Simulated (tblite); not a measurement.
Run report: C₅H₉, geometry relaxation (part 2 of 2)

The same run, continued: C₅H₉, multiplicity 2, SMILES C[CH]C1CC1; GFN2-xTB geometry optimisation, gas phase (tblite 0.8.0). It belongs to a series of runs on one base structure; here: X = H replaced by cPr.

**Trajectory as extended XYZ, continued**
```
14
Properties=species:S:1:pos:R:3:forces:R:3 step=49 energy=-413.47926
C    -2.0924   -0.5864    0.1973   -0.0110  -0.0160  -0.0210
C    -0.7653   -0.3649   -0.4248   -0.0120   0.0820   0.0300
C     0.3650    0.0953    0.3369   -0.0680   0.0770   0.0100
C     1.7941   -0.2239   -0.0520    0.0580  -0.0170  -0.0250
C     1.3120    1.1786   -0.1886   -0.0400   0.0040  -0.0040
H    -2.2878   -1.6514    0.3732    0.0430  -0.0080   0.0170
H    -2.1642   -0.0722    1.1553    0.0110  -0.0430  -0.0140
H    -2.8964   -0.2339   -0.4497    0.0090   0.0390  -0.0360
H    -0.6541   -0.5158   -1.4834   -0.0080  -0.0380  -0.0650
H     0.1716    0.1488    1.4006    0.0370   0.0120   0.0930
H     2.4825   -0.4815    0.7382    0.0180   0.0720   0.0210
H     1.9546   -0.7814   -0.9611   -0.0350  -0.0500  -0.0280
H     1.1353    1.5526   -1.1866   -0.0170  -0.0230   0.0320
H     1.6444    1.9357    0.5075    0.0160  -0.0910  -0.0110
14
Properties=species:S:1:pos:R:3:forces:R:3 step=54 energy=-413.48520
C    -2.0908   -0.5978    0.1937    0.0010   0.0250   0.0050
C    -0.7766   -0.3212   -0.4317    0.0060  -0.0060   0.0200
C     0.3521    0.1295    0.3389    0.0360  -0.0510   0.0280
C     1.7794   -0.2310   -0.0485   -0.0080   0.0190  -0.0130
C     1.3245    1.1790   -0.1932   -0.0300  -0.0020   0.0090
H    -2.2492   -1.6718    0.3540    0.0030   0.0100  -0.0460
H    -2.1638   -0.1096    1.1637   -0.0090   0.0000   0.0220
H    -2.9083   -0.2442   -0.4373    0.0110  -0.0340  -0.0110
H    -0.6537   -0.5112   -1.4852    0.0000   0.0250   0.0130
H     0.1640    0.1868    1.4063    0.0020   0.0180  -0.0280
H     2.4666   -0.4837    0.7449   -0.0080   0.0130  -0.0150
H     1.9215   -0.7991   -0.9555   -0.0160  -0.0410   0.0380
H     1.1565    1.5509   -1.1912   -0.0220   0.0250  -0.0170
H     1.6770    1.9230    0.5039    0.0340  -0.0020  -0.0050
14
Properties=species:S:1:pos:R:3:forces:R:3 step=59 energy=-413.48790
C    -2.0879   -0.6049    0.1944    0.0060  -0.0320  -0.0010
C    -0.7843   -0.2877   -0.4341   -0.0010  -0.0050   0.0080
C     0.3472    0.1491    0.3406   -0.0070   0.0400   0.0000
C     1.7679   -0.2368   -0.0431   -0.0070  -0.0110   0.0100
C     1.3340    1.1784   -0.2020    0.0200  -0.0080  -0.0200
H    -2.2128   -1.6868    0.3233   -0.0170  -0.0270  -0.0110
H    -2.1682   -0.1488    1.1802    0.0050   0.0110  -0.0280
H    -2.9221   -0.2657   -0.4220    0.0290   0.0150  -0.0110
H    -0.6567   -0.4733   -1.4888   -0.0230   0.0310   0.0440
H     0.1520    0.2254    1.4038    0.0090  -0.0090   0.0290
H     2.4521   -0.4827    0.7542    0.0090  -0.0070   0.0060
H     1.8952   -0.8341   -0.9327   -0.0010   0.0030  -0.0060
H     1.1694    1.5520   -1.2008   -0.0140  -0.0040   0.0020
H     1.7134    1.9151    0.4899   -0.0090   0.0030  -0.0210
14
Properties=species:S:1:pos:R:3:forces:R:3 step=64 energy=-413.48950
C    -2.0853   -0.6156    0.1942    0.0000   0.0120  -0.0080
C    -0.7850   -0.2769   -0.4277    0.0050  -0.0050  -0.0050
C     0.3456    0.1617    0.3471    0.0080  -0.0160   0.0030
C     1.7633   -0.2423   -0.0374    0.0070   0.0190  -0.0050
C     1.3390    1.1747   -0.2105   -0.0190   0.0030   0.0160
H    -2.2057   -1.7008    0.3071   -0.0040   0.0210   0.0110
H    -2.1684   -0.1638    1.1812   -0.0160  -0.0380   0.0100
H    -2.9175   -0.2703   -0.4212    0.0030   0.0000  -0.0140
H    -0.6632   -0.4346   -1.4868    0.0020   0.0130   0.0110
H     0.1509    0.2395    1.4111    0.0200   0.0070  -0.0020
H     2.4514   -0.4816    0.7593   -0.0120   0.0020   0.0020
H     1.8840   -0.8540   -0.9184   -0.0140   0.0200  -0.0060
H     1.1641    1.5481   -1.2078    0.0120  -0.0450  -0.0090
H     1.7260    1.9153    0.4725    0.0080   0.0060  -0.0030
14
Properties=species:S:1:pos:R:3:forces:R:3 step=69 energy=-413.49060
C    -2.0843   -0.6243    0.1934   -0.0070   0.0020   0.0060
C    -0.7869   -0.2650   -0.4227   -0.0070   0.0080   0.0170
C     0.3445    0.1730    0.3512   -0.0010   0.0010   0.0050
C     1.7599   -0.2441   -0.0314   -0.0050  -0.0080   0.0080
C     1.3436    1.1731   -0.2160    0.0050  -0.0040  -0.0040
H    -2.1979   -1.7111    0.2949    0.0090   0.0020  -0.0270
H    -2.1756   -0.1938    1.1890   -0.0020   0.0110   0.0060
H    -2.9166   -0.2770   -0.4209   -0.0020  -0.0040   0.0070
H    -0.6701   -0.3924   -1.4858    0.0040  -0.0080  -0.0100
H     0.1536    0.2602    1.4145    0.0020  -0.0070   0.0130
H     2.4442   -0.4831    0.7680    0.0040  -0.0050  -0.0010
H     1.8708   -0.8633   -0.9081    0.0070   0.0080  -0.0040
H     1.1729    1.5296   -1.2199    0.0050  -0.0040  -0.0040
H     1.7413    1.9177    0.4566   -0.0120   0.0090  -0.0110
14
Properties=species:S:1:pos:R:3:forces:R:3 step=74 energy=-413.49092
C    -2.0847   -0.6258    0.1938    0.0000   0.0010  -0.0020
C    -0.7898   -0.2548   -0.4204   -0.0020   0.0030   0.0000
C     0.3436    0.1778    0.3539    0.0010  -0.0010  -0.0010
C     1.7574   -0.2462   -0.0279    0.0040   0.0020  -0.0020
C     1.3460    1.1717   -0.2179   -0.0010   0.0000  -0.0020
H    -2.1889   -1.7145    0.2819   -0.0020   0.0010   0.0000
H    -2.1785   -0.2032    1.1928    0.0000  -0.0070   0.0000
H    -2.9204   -0.2803   -0.4169    0.0030   0.0060   0.0030
H    -0.6720   -0.3817   -1.4840    0.0030  -0.0020   0.0030
H     0.1544    0.2646    1.4180    0.0010   0.0040  -0.0040
H     2.4418   -0.4855    0.7714    0.0010  -0.0040   0.0020
H     1.8680   -0.8653   -0.9047    0.0020  -0.0030   0.0030
H     1.1770    1.5212   -1.2247   -0.0040   0.0000  -0.0020
H     1.7454    1.9216    0.4475   -0.0060  -0.0010   0.0030
```

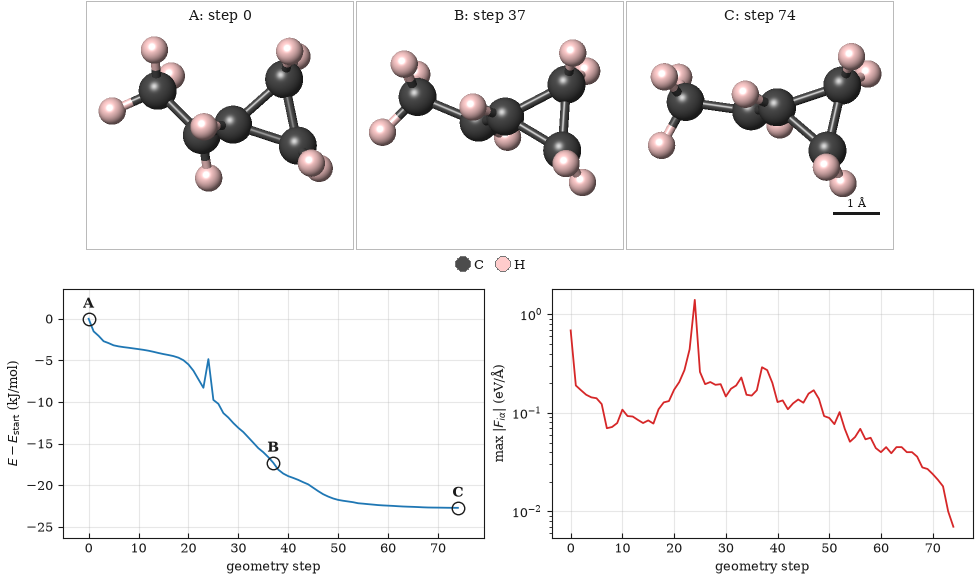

Frames of the relaxation (ball-and-stick view, seen at a tilt) above the curves, on which the letters mark them (steps are counted from 0).

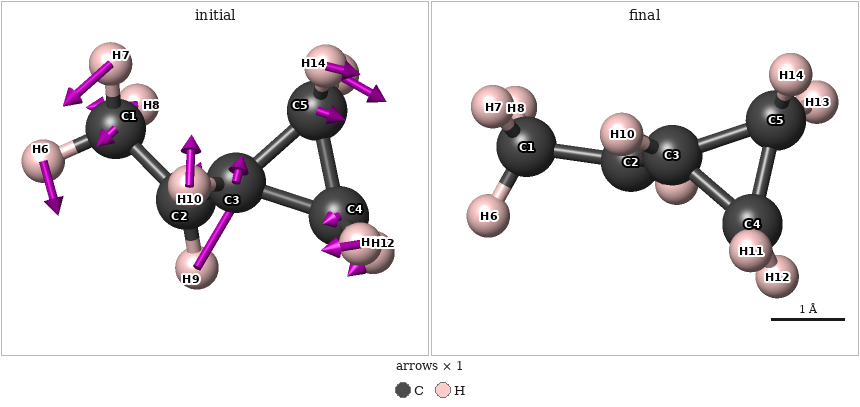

Before (left) and after (right) the relaxation, at one scale (ball-and-stick view, seen at a tilt). The pink arrows give the displacements, at true length. The energy falls by 22.7 kJ/mol in 74 geometry steps. Largest force component: 0.69 eV/Å at the start, 0.007 eV/Å at the end. The largest move after the best rigid fit is that of H9, 1.45 Å. By element the largest moves are H 1.45 Å, C 0.60 Å. Among the contacts that change: C2–C3 1.470 → 1.439 Å, C3–C4 1.503 → 1.525 Å, C2–H9 1.086 → 1.078 Å, C4–C5 1.497 → 1.489 Å. Among the angles that change: C4–C3–H10 118.3° → 115.5°, C2–C3–C4 118.2° → 120.8°. (Atoms are counted from 1 in the order of the input.)

The run was set up as follows.

**The input**
```
{"job": {"kind": "relax", "xc": "GFN2-xTB", "basis": "xTB"}, "charge": 0, "multiplicity": 2}
C     -2.012500    -0.312200     0.025400
C     -0.640900    -0.787000    -0.235200
C      0.506900    -0.205500     0.475000
C      1.805500    -0.064800    -0.268800
C      0.988100     1.149900     0.042200
H     -2.633900    -1.119100     0.438900
H     -2.036300     0.531800     0.725700
H     -2.472000     0.024000    -0.907200
H     -0.478300    -1.634300    -0.894500
H      0.544100    -0.432300     1.536500
H      2.715800    -0.224000     0.304000
H      1.866100    -0.403400    -1.290000
H      0.494700     1.647100    -0.786900
H      1.351900     1.829200     0.797800
```

The first line tells a small driver script what to run in tblite; the rest is the geometry in Å.

Command:
```bash
OMP_NUM_THREADS=1 python <driver script> task.json out
```

**Summary**

```json
{"quantity": "outcome", "value": "converged"}
{"quantity": "total energy", "value": "−413.4909 eV"}
{"quantity": "hardware", "value": "1 CPU thread, shared host"}
{"quantity": "peak memory", "value": "0.18 GiB"}
```

Time and hardware: the GFN2-xTB geometry optimisation behind this (14 atoms in its input) took 0.31 s (wall time) on one thread of Arm Neoverse V1. The machine was shared, so the time is rough.
